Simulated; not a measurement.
## Slab bands of 1 layer of Tl on Au(111)

Wanted: the bands of 1 layer of Tl on Au(111), and its levels against the vacuum.

Calculated with an electronic-structure code; plane-wave DFT, PBEsol, built-in PAW, in the first sound run; inputs show where later runs differ.

**1. Set-up**

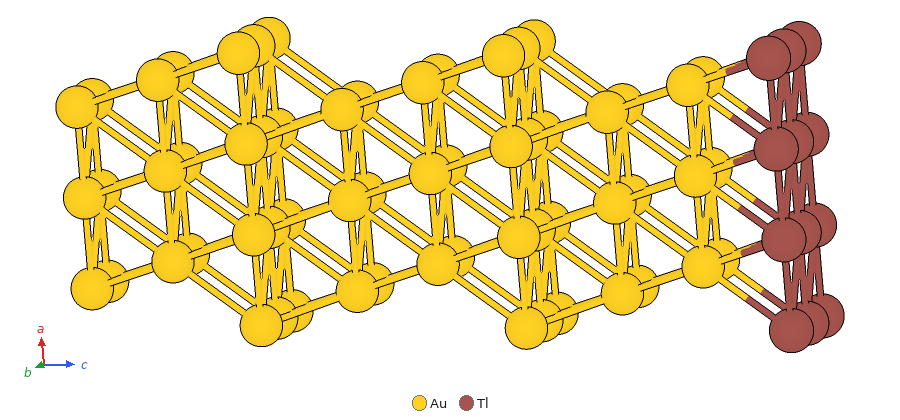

Start, viewed from the side, with the c axis across the page; gold yellow, thallium brown. 3×2×1 cells are drawn. Some periodic images of atoms are drawn too.

The cell holds 9 atoms: 8 Au and 1 Tl. Cell: a = 2.885 Å, b = 2.885 Å, c = 36.845 Å, α = 90.0°, β = 90.0°, γ = 60.0°. Vacuum lies along c.

**2. Relaxation**

The structure is relaxed first, because levels and dipoles at a surface follow the positions of the outer atoms.

Input file input.yaml:

```yaml
crystal:
  lattice:
    - [2.8849956672, 0.0, 0.0]
    - [1.4424978336, 2.4984795376, 0.0]
    - [0.0, 0.0, 36.8447127863]
  atoms:
    - { symbol: Au, position: [0.3333333333, 0.3333333333, 0.244268426] }
    - { symbol: Au, position: [0.6666666667, 0.6666666667, 0.3082013195] }
    - { symbol: Au, position: [0.0, 0.0, 0.372134213] }
    - { symbol: Au, position: [0.3333333333, 0.3333333333, 0.4360671065] }
    - { symbol: Au, position: [0.6666666667, 0.6666666667, 0.5] }
    - { symbol: Au, position: [0.0, 0.0, 0.5639328935] }
    - { symbol: Au, position: [0.3333333333, 0.3333333333, 0.627865787] }
    - { symbol: Au, position: [0.6666666667, 0.6666666667, 0.6917986805] }
    - { symbol: Tl, position: [0.0, 0.0, 0.755731574] }
kpoints:
  mp_grid: { grid: [18, 18, 1] }
hamiltonian:
  xc: pbesol
scf:
  occupations: { method: fermi_dirac, width: 0.1 }
  convergence: { dr2_threshold: 1.0e-08 }
efield:
  axis: 3
  dipole_correction: true
  ramp_position: 0.97
  ramp_width: 0.06
relax:
  f_tol: 0.01
  max_steps: 60
  constraints: [{ sites: [2, 3, 4, 5] }]
output:
  write_potential: true
  write_density: true
  volumetric_format: npy
```

Run with:

```console
> dft run input.yaml --threads 4 --pin off --max-ram 12288MiB --backend cpu --events-out ev --progress --plain --runs-dir out
```

Numbers of over 12 decimals in the logs are rounded to 6 here.

Output:

```text
Engine: dft, aarch64-unknown-linux-gnu
Pseudopotentials: kind: paw
Pseudopotential: Au, paw, valence charge 19, recommended cutoff 420 eV (normal), Au.paw
Pseudopotential: Tl, paw, valence charge 13, recommended cutoff 420 eV (normal), Tl.paw
Functional definition: PBEsol
  exchange = pbesol_x
  correlation = pbesol_c
Crystal: 9 atoms, lattice volume = 265.580 Å³
Basis set: ecut = 420 eV, 5199 PW (Γ), exchange–correlation on 40×40×500 points (8 copies of the dense FFT grid, shifted against one another)
Bands: 99, of which v1, the nominal top of the filled ones, is band 83 counted from 1 (82 counted from 0)
Symmetry: 6 space group operations
Space group: P3m1 (ITA 156), of the structure as read, at distance tolerance 6.4e-5 Å
k-points: 37 of 324 (time reversal used)
Non-local potential: Au, projectors of the file, l = 0: 3, l = 1: 2, l = 2: 2, l = 3: 1
Non-local potential: Tl, projectors of the file, l = 0: 2, l = 1: 2, l = 2: 2, l = 3: 1
PAW form: soft (Blöchl's): semilocal exchange-correlation on the pseudo side does not see the compensation charge
PAW frozen core: Au, regenerated for the run's functional, and the local potential with it (the file was generated under x = pbe(κ = 0.804, μ = 0.219515), c = pbe(β = 0.066725))
PAW frozen core: Tl, regenerated for the run's functional, and the local potential with it (the file was generated under x = pbe(κ = 0.804, μ = 0.219515), c = pbe(β = 0.066725))
PAW one-centre angular grid: Au, 590 points (default); XC on 64 Gauss nodes
PAW one-centre angular grid: Tl, 590 points (default); XC on 64 Gauss nodes
Initial density: superposition of atomic densities (neutral atoms: chi_scale 0, normalization atom), corrected by the library's trained network
Initial wavefunctions: pseudopotential atomic-orbital guess
Functional: x = pbesol(κ = 0.804, μ = 0.123457), c = pbesol(β = 0.046)
SCF iter   1: F=—  HF=-115351.265961 eV  |F-HF|=—  |Δ(HF+E_count)|=         —  Δρ=5.93e-3  dr2=1.66e0  ethr=1.77e-3  p=0.039 e·Å  D=2.63e-2 V/Å  ΔV_dip=-0.97 eV  dr2_dipole=7.77e-2  V_vac-E_F(+/−)=3.71/4.68 eV  ⟨swp⟩=7.2  Hψ=14953  notcnv=0  defer=128
efield: sawtooth ramp at fractional position 0.9700 (set: `efield.ramp_position`, or a place that a band, a saddle search or an elastic batch's reference lends), width 0.0600; the density the first Hamiltonian is built on has a dipole p = 0.039 e·Å; the dipole correction subtracts the counter field D = 2.63e-2 V/Å, which shifts the + side's vacuum level by -0.97 eV against the − side's; the planar-averaged density in the ramp window peaks in size at 4.9e-5 e/Å³
preconditioner: auto → LDOS  [metal: Δε(μ)=0.021 eV  Ē_g=10.195 eV  σ=0.100 eV  W_gap=0.05  n_scr=34 (ndim 8)  ℏωp=22.9 eV  f_vac=0.400  D(μ)=3.03/eV (n_scr^D=16)  β→1.0]
SCF iter   2: F=—  HF=-115351.235543 eV  |F-HF|=—  |Δ(HF+E_count)|=   3.04e-2  Δρ=3.73e-3  dr2=4.32e-2  ethr=1.01e-3  p=0.058 e·Å  D=3.94e-2 V/Å  ΔV_dip=-1.45 eV  dr2_dipole=9.14e-6  V_vac-E_F(+/−)=3.89/5.34 eV  ⟨swp⟩=2.0  Hψ=4573  notcnv=0  defer=205
SCF iter   3: F=—  HF=-115351.229015 eV  |F-HF|=—  |Δ(HF+E_count)|=   6.53e-3  Δρ=1.62e-3  dr2=9.20e-3  ethr=2.62e-5  p=0.052 e·Å  D=3.57e-2 V/Å  ΔV_dip=-1.31 eV  dr2_dipole=3.08e-5  V_vac-E_F(+/−)=3.90/5.22 eV  ⟨swp⟩=2.7  Hψ=7286  notcnv=0  defer=205
SCF iter   4: F=—  HF=-115351.226750 eV  |F-HF|=—  |Δ(HF+E_count)|=   2.26e-3  Δρ=1.47e-4  dr2=1.26e-4  ethr=5.58e-6  p=0.055 e·Å  D=3.72e-2 V/Å  ΔV_dip=-1.37 eV  dr2_dipole=9.19e-6  V_vac-E_F(+/−)=3.89/5.27 eV  ⟨swp⟩=2.4  Hψ=5936  notcnv=0  defer=205
SCF iter   5: F=—  HF=-115351.226718 eV  |F-HF|=—  |Δ(HF+E_count)|=   3.21e-5  Δρ=5.38e-5  dr2=1.54e-5  ethr=7.66e-8  p=0.055 e·Å  D=3.74e-2 V/Å  ΔV_dip=-1.38 eV  dr2_dipole=2.16e-6  V_vac-E_F(+/−)=3.89/5.27 eV  ⟨swp⟩=2.9  Hψ=7003  notcnv=0  defer=205
SCF iter   6: F=—  HF=-115351.226667 eV  |F-HF|=—  |Δ(HF+E_count)|=   5.06e-5  Δρ=2.64e-5  dr2=2.73e-6  ethr=9.36e-9  p=0.055 e·Å  D=3.75e-2 V/Å  ΔV_dip=-1.38 eV  dr2_dipole=1.90e-7  V_vac-E_F(+/−)=3.89/5.27 eV  ⟨swp⟩=2.2  Hψ=5723  notcnv=0  defer=205
SCF iter   7: F=—  HF=-115351.226543 eV  |F-HF|=—  |Δ(HF+E_count)|=   1.25e-4  Δρ=7.19e-6  dr2=2.00e-7  ethr=1.65e-9  p=0.055 e·Å  D=3.75e-2 V/Å  ΔV_dip=-1.38 eV  dr2_dipole=3.68e-8  V_vac-E_F(+/−)=3.89/5.27 eV  ⟨swp⟩=2.6  Hψ=5948  notcnv=0  defer=191
SCF iter   8: F=—  HF=-115351.226543 eV  |F-HF|=—  |Δ(HF+E_count)|=   1.19e-8  Δρ=2.94e-6  dr2=3.96e-8  ethr=1.21e-10  p=0.055 e·Å  D=3.75e-2 V/Å  ΔV_dip=-1.38 eV  dr2_dipole=3.38e-9  V_vac-E_F(+/−)=3.89/5.27 eV  ⟨swp⟩=2.7  Hψ=7315  notcnv=0  defer=191
SCF iter   9: F=-115351.226543 eV  HF=-115351.226543 eV  |F-HF|=4.28e-9  |Δ(HF+E_count)|=   1.72e-9  Δρ=6.00e-7  dr2=1.83e-9  ethr=6.06e-12  p=0.055 e·Å  D=3.75e-2 V/Å  ΔV_dip=-1.38 eV  dr2_dipole=2.58e-10  V_vac-E_F(+/−)=3.89/5.28 eV  ⟨swp⟩=10.1  Hψ=25307  notcnv=0
SCF 1 converged in 9 iterations: F = -115351.226543 eV  dr2 = 1.83e-9
  greatest PAW one-centre occupation: 1.001 electrons in one spin orbital (limit 2), on the Au atom at site 2 (counted from 0), in its partial waves of l = 0
relax step   1: F+E_penalty+E_count = -115351.22654273 eV  Δ(F+E_penalty+E_count) = +0.000e0 eV  max|allowed force component| = 1.343e0 eV/Å  Δτ_max = 0.0000 Å  (9 SCF iters, accepted)
Initial density: handed on by an earlier stage of this run
Initial wavefunctions: those handed on with the density
iter 1 solved again at ethr=2.37e-5 eV; its pass at ethr=3.10e-3 eV (dr2=3.91e-2 eV) is discarded
SCF iter   1: F=—  HF=-115351.397629 eV  |F-HF|=—  |Δ(HF+E_count)|=         —  Δρ=4.01e-3  dr2=4.20e-2  ethr=2.37e-5  p=0.055 e·Å  D=3.75e-2 V/Å  ΔV_dip=-1.38 eV  dr2_dipole=1.03e-2  V_vac-E_F(+/−)=3.89/5.27 eV  ⟨swp⟩=2.7  Hψ=15815  notcnv=0  defer=191
efield: sawtooth ramp at fractional position 0.9700 (set: `efield.ramp_position`, or a place that a band, a saddle search or an elastic batch's reference lends), width 0.0600; the density the first Hamiltonian is built on has a dipole p = 0.055 e·Å; the dipole correction subtracts the counter field D = 3.75e-2 V/Å, which shifts the + side's vacuum level by -1.38 eV against the − side's; the planar-averaged density in the ramp window peaks in size at 1.3e-5 e/Å³
preconditioner: auto → LDOS  [metal: Δε(μ)=0.061 eV  Ē_g=10.224 eV  σ=0.100 eV  W_gap=0.15  n_scr=34 (ndim 8)  ℏωp=22.9 eV  f_vac=0.395  D(μ)=2.99/eV (n_scr^D=16)  β→1.0]
[...]
SCF iter   7: F=—  HF=-115351.420437 eV  |F-HF|=—  |Δ(HF+E_count)|=   1.76e-4  Δρ=1.13e-5  dr2=3.17e-7  ethr=2.52e-9  p=0.068 e·Å  D=4.62e-2 V/Å  ΔV_dip=-1.70 eV  dr2_dipole=1.29e-8  V_vac-E_F(+/−)=3.59/5.29 eV  ⟨swp⟩=2.6  Hψ=6498  notcnv=0  defer=195
SCF iter   8: F=—  HF=-115351.420437 eV  |F-HF|=—  |Δ(HF+E_count)|=   4.81e-7  Δρ=4.22e-6  dr2=9.48e-8  ethr=1.92e-10  p=0.068 e·Å  D=4.62e-2 V/Å  ΔV_dip=-1.70 eV  dr2_dipole=1.65e-9  V_vac-E_F(+/−)=3.59/5.29 eV  ⟨swp⟩=2.5  Hψ=6466  notcnv=0  defer=195
SCF iter   9: F=-115351.420437 eV  HF=-115351.420437 eV  |F-HF|=4.73e-9  |Δ(HF+E_count)|=  5.68e-10  Δρ=1.29e-6  dr2=5.23e-9  ethr=6.06e-12  p=0.068 e·Å  D=4.62e-2 V/Å  ΔV_dip=-1.70 eV  dr2_dipole=2.71e-10  V_vac-E_F(+/−)=3.59/5.29 eV  ⟨swp⟩=8.5  Hψ=27452  notcnv=0
SCF 3 converged in 9 iterations: F = -115351.420437 eV  dr2 = 5.23e-9
relax step   3: F+E_penalty+E_count = -115351.42043723 eV  Δ(F+E_penalty+E_count) = -2.870e-2 eV  max|allowed force component| = 6.754e-2 eV/Å  Δτ_max = 0.2000 Å  (9 SCF iters, accepted)
SCF iter   1: F=—  HF=-115351.421449 eV  |F-HF|=—  |Δ(HF+E_count)|=         —  Δρ=5.73e-4  dr2=1.30e-3  ethr=6.15e-6  p=0.068 e·Å  D=4.62e-2 V/Å  ΔV_dip=-1.70 eV  dr2_dipole=3.34e-4  V_vac-E_F(+/−)=3.58/5.29 eV  ⟨swp⟩=3.4  Hψ=8702  notcnv=0  defer=207
efield: sawtooth ramp at fractional position 0.9700 (set: `efield.ramp_position`, or a place that a band, a saddle search or an elastic batch's reference lends), width 0.0600; the density the first Hamiltonian is built on has a dipole p = 0.068 e·Å; the dipole correction subtracts the counter field D = 4.62e-2 V/Å, which shifts the + side's vacuum level by -1.70 eV against the − side's; the planar-averaged density in the ramp window peaks in size at 6.2e-6 e/Å³
preconditioner: auto → LDOS  [metal: Δε(μ)=0.047 eV  Ē_g=10.145 eV  σ=0.100 eV  W_gap=0.12  n_scr=34 (ndim 8)  ℏωp=22.9 eV  f_vac=0.389  D(μ)=3.12/eV (n_scr^D=16)  β→1.0]
SCF iter   2: F=—  HF=-115351.421465 eV  |F-HF|=—  |Δ(HF+E_count)|=   1.58e-5  Δρ=3.58e-4  dr2=1.19e-3  ethr=7.86e-7  p=0.068 e·Å  D=4.62e-2 V/Å  ΔV_dip=-1.70 eV  dr2_dipole=4.46e-5  V_vac-E_F(+/−)=3.59/5.29 eV  ⟨swp⟩=2.2  Hψ=7040  notcnv=0  defer=208
SCF iter   3: F=—  HF=-115351.421256 eV  |F-HF|=—  |Δ(HF+E_count)|=   2.09e-4  Δρ=9.15e-5  dr2=4.43e-5  ethr=7.23e-7  p=0.068 e·Å  D=4.62e-2 V/Å  ΔV_dip=-1.70 eV  dr2_dipole=1.75e-6  V_vac-E_F(+/−)=3.59/5.29 eV  ⟨swp⟩=2.1  Hψ=6238  notcnv=0  defer=208
SCF iter   4: F=—  HF=-115351.421165 eV  |F-HF|=—  |Δ(HF+E_count)|=   9.13e-5  Δρ=2.95e-5  dr2=6.53e-6  ethr=2.68e-8  p=0.068 e·Å  D=4.62e-2 V/Å  ΔV_dip=-1.70 eV  dr2_dipole=2.71e-7  V_vac-E_F(+/−)=3.59/5.29 eV  ⟨swp⟩=3.0  Hψ=7613  notcnv=0  defer=208
SCF iter   5: F=—  HF=-115351.421041 eV  |F-HF|=—  |Δ(HF+E_count)|=   1.24e-4  Δρ=9.60e-6  dr2=9.14e-7  ethr=3.96e-9  p=0.068 e·Å  D=4.62e-2 V/Å  ΔV_dip=-1.70 eV  dr2_dipole=2.01e-7  V_vac-E_F(+/−)=3.59/5.29 eV  ⟨swp⟩=2.1  Hψ=5305  notcnv=0  defer=208
SCF iter   6: F=—  HF=-115351.421041 eV  |F-HF|=—  |Δ(HF+E_count)|=   4.79e-8  Δρ=3.07e-6  dr2=6.68e-8  ethr=5.54e-10  p=0.068 e·Å  D=4.62e-2 V/Å  ΔV_dip=-1.70 eV  dr2_dipole=2.14e-8  V_vac-E_F(+/−)=3.59/5.29 eV  ⟨swp⟩=2.0  Hψ=5312  notcnv=0  defer=208
SCF iter   7: F=-115351.421041 eV  HF=-115351.421041 eV  |F-HF|=7.09e-9  |Δ(HF+E_count)|=   2.70e-8  Δρ=1.24e-6  dr2=4.52e-9  ethr=6.06e-12  p=0.068 e·Å  D=4.62e-2 V/Å  ΔV_dip=-1.70 eV  dr2_dipole=1.59e-9  V_vac-E_F(+/−)=3.59/5.29 eV  ⟨swp⟩=10.2  Hψ=25988  notcnv=0
SCF 4 converged in 7 iterations: F = -115351.421041 eV  dr2 = 4.52e-9
  greatest PAW one-centre occupation: 1.001 electrons in one spin orbital (limit 2), on the Au atom at site 5 (counted from 0), in its partial waves of l = 0
relax step   4: F+E_penalty+E_count = -115351.42104059 eV  Δ(F+E_penalty+E_count) = -6.034e-4 eV  max|allowed force component| = 3.621e-3 eV/Å  Δτ_max = 0.0199 Å  (7 SCF iters, accepted)
NSCF: frozen V_eff on 37 k-points
the band table was solved once a step of the walk had ended and its energy, with any forces and stress, was formed, with the checks that follow a solve (19175 applications of the Hamiltonian). They found nothing against the state; the energy, forces and stress were not computed again (output.eigenvalues in the input reference)
WARN: The output density's exchange-correlation potential varies sharply where the density is thin. Do not read a vacuum level from v_tot or v_xc, or from such a field of the output density. On a cell that repeats whose density bears no net charge and no dipole along the vacuum's axis use v_es (v_loc + v_h of the components); under efield.dipole_correction with no amplitude use v_es + v_field, which holds any externa [...]
SCF converged after 7 iterations
Free energy (F): -115351.421041 eV
Harris-Foulkes:  -115351.421041 eV  (|F-HF|=7.09e-9)
Internal energy: -115351.320925 eV  (E = F + TS)
E sigma→0 (E₀):  -115351.370983 eV
Entropy (-TS):   -0.100116 eV (-11.124 meV/atom)
Fermi energy:    9.906453 eV
Dipole field:    D = 0.046265 V/Å  (p = 0.067903 e·Å, saw-weighted, corrected)
Work function:   Φ+ = 3.5860 eV   Φ− = 5.2907 eV
Levels:          The Fermi level and band energies are counted from a zero that moves with the ramp; work functions are not
--- Per-component energies (eV) ---
  E_band       = -3286.155754
  E_kinetic    = 5174.085118
  E_local      = -416764.735886  (includes V_loc(G=0)·N_el)
  E_nonlocal   = 940.494223
  E_hartree    = 206442.801099
  E_xc         = -2042.070073
  E_vxc        = -2339.907073  (∫ρ·V_xc dr)
  E_paw        = -86544.184513  (= ΣΔE_a)
  E_vpaw       = -3184.042909  (= ΣTr[D̂ρ^β])
  E_aug_tail   = 0.011504  (compensation charges beyond the density's cutoff)
  E_efield     = 0.001571  (sawtooth field / dipole correction)
  E_vefield    = 2.355346  (∫n·V_field dr)
  E_ewald      = 177439.761933
  E_core_change = 2.514098  (= ΣΔE_core)
  E_smearing   = -0.100116  (= −TS)
  E_closure    = 0.000000  (closes the sum)
  Σ components = -115351.421041   (vs F -115351.421041, Δ=0.00e0)
--- Forces (eV/Å), atoms counted from 1 ---
  atom   1  Au    -0.00000000     0.00000000     0.00007099
  atom   2  Au     0.00000000     0.00000000    -0.00033024
  atom   3  Au     0.00000000    -0.00000000     0.01608283
  atom   4  Au    -0.00000000     0.00000000    -0.01806329
  atom   5  Au     0.00000000    -0.00000000     0.00640286
  atom   6  Au    -0.00000000    -0.00000000    -0.00114972
  atom   7  Au    -0.00000000     0.00000000    -0.00362143
  atom   8  Au     0.00000000    -0.00000000    -0.00055282
  atom   9  Tl     0.00000000    -0.00000000     0.00116450
  max |Σ_I F_I| component: 3.68e-6 eV/Å
--- Band table (eV; the first three rows and the last of 37) ---
  k-point 0: bands = [... 79 lower, 7.4729, 7.4729, 7.7574, 7.7574, 7.9289, 7.9289, 8.0093, 9.4934, ... 12 higher]
  k-point 1: bands = [... 79 lower, 7.3562, 7.4769, 7.6354, 7.7621, 7.9343, 7.9505, 8.6535, 9.8113, ... 12 higher]
  k-point 2: bands = [... 79 lower, 7.3724, 7.4865, 7.7744, 7.8305, 7.9491, 8.4976, 9.3782, 10.4996, ... 12 higher]
  k-point 36: bands = [... 79 lower, 10.5940, 12.4342, 12.4429, 12.4562, 12.8094, 12.8184, 12.8659, 13.1988, ... 12 higher]
--- Relaxed structure (4 steps of the walk, 4 accepted, 0 SCFs on fresh bases) ---
  F+E_penalty+E_count = -115351.42104059 eV   max|allowed force component| = 3.621e-3 eV/Å
  atoms:
    - { symbol: Au, position: [0.333333, 0.333333, 0.243915] }
    - { symbol: Au, position: [0.666667, 0.666667, 0.308424] }
    - { symbol: Au, position: [0.0, 0.0, 0.372134] }
    - { symbol: Au, position: [0.333333, 0.333333, 0.4360671065] }
    - { symbol: Au, position: [0.666667, 0.666667, 0.500000] }
    - { symbol: Au, position: [0.0, 0.0, 0.563933] }
    - { symbol: Au, position: [0.333333, 0.333333, 0.627890] }
    - { symbol: Au, position: [0.666667, 0.666667, 0.692981] }
    - { symbol: Tl, position: [9.748808090582865e-18, 0, 0.766045] }
```

It took 2 min on 4 threads of Arm Neoverse V1, shared host; peak memory 1.2 GiB; 7.9 min of CPU time.

Step by step:

```csv
step,energy less that of the first step (eV),largest force component (eV/Å)
1,0.0000,1.3428
2,-0.1652,0.3626
3,-0.1939,0.0675
4,-0.1945,0.0036
```

Forces are held to the 6 operations that the run works with; a distortion that breaks them can't arise in this run.

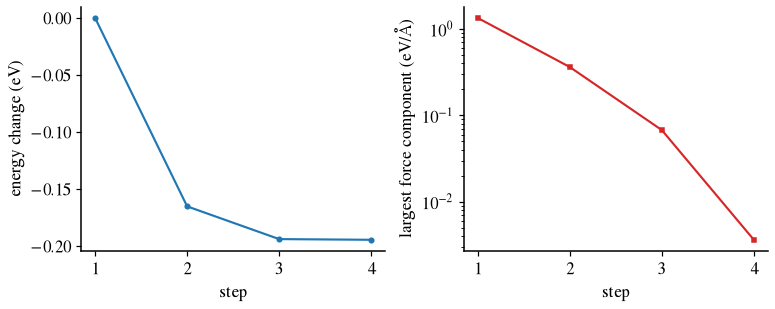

Energy and largest force along the relaxation.

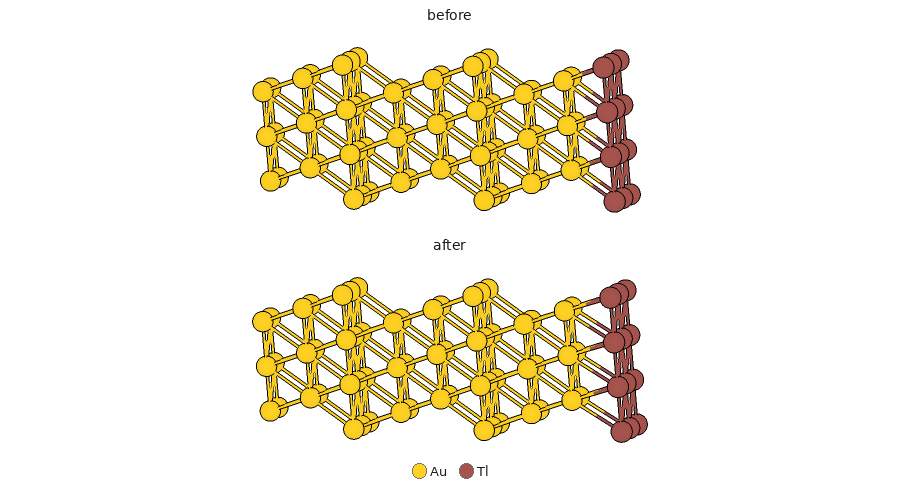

The structure before and after the relaxation, drawn at the same scale.

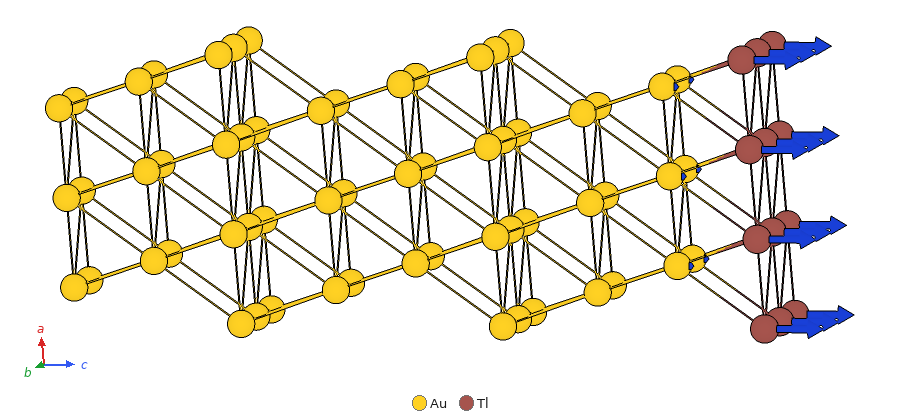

Displacements in the relaxation, exaggerated; the longest in the cell stands for 0.38 Å. 3×2×1 cells are drawn. Some periodic images of atoms are drawn too.

The atoms that moved most (Å):

```csv
atom,dx,dy,dz,length
Tl9,0.000,0.000,0.380,0.380
Au8,0.000,0.000,0.044,0.044
Au1,0.000,0.000,-0.013,0.013
Au2,0.000,0.000,0.008,0.008
```

Final coordinates:

```cif
data_structure
_symmetry_space_group_name_H-M 'P 1'
_symmetry_Int_Tables_number 1
_cell_length_a 2.8850
_cell_length_b 2.8850
_cell_length_c 36.8447
_cell_angle_alpha 90.000
_cell_angle_beta 90.000
_cell_angle_gamma 60.000
_cell_volume 265.58
loop_
_atom_site_label
_atom_site_type_symbol
_atom_site_fract_x
_atom_site_fract_y
_atom_site_fract_z
_atom_site_occupancy
Au1 Au 0.33333 0.33333 0.24392 1
Au2 Au 0.66667 0.66667 0.30842 1
Au3 Au 0.00000 0.00000 0.37213 1
Au4 Au 0.33333 0.33333 0.43607 1
Au5 Au 0.66667 0.66667 0.50000 1
Au6 Au 0.00000 0.00000 0.56393 1
Au7 Au 0.33333 0.33333 0.62789 1
Au8 Au 0.66667 0.66667 0.69298 1
Tl9 Tl 0.00000 0.00000 0.76604 1
```

This step gave:

```yaml
energy_at_zero_smearing: -115351.3710 eV
work_function_upper_face: 3.586 eV
work_function_lower_face: 5.291 eV
dipole_along_the_normal: 0.06790 e·Å
step_between_the_vacuum_levels: -1.705 eV
```

The relaxation took 4 steps and lowered the energy by 0.19 eV; the largest force on the free atoms ends at 0.0036 eV/Å.

The work function of the upper face is 3.59 eV.

[end of part 1 of 3]

[Logs are printed without paths, hosts, clocks, repeated set-up lines and the standing remarks that a program may print on its own settings, such as how far it seeks lower states.]

[Hosts, paths, dates, database ids (printed as entryN), source tags and the programs' standing remarks are cut or masked in the printed files.]

[Maps of the electrostatic potential energy from the program leave out the sawtooth potential of an applied field or a dipole correction, so their vacuum need not be flat; planar profiles and work functions include it.]
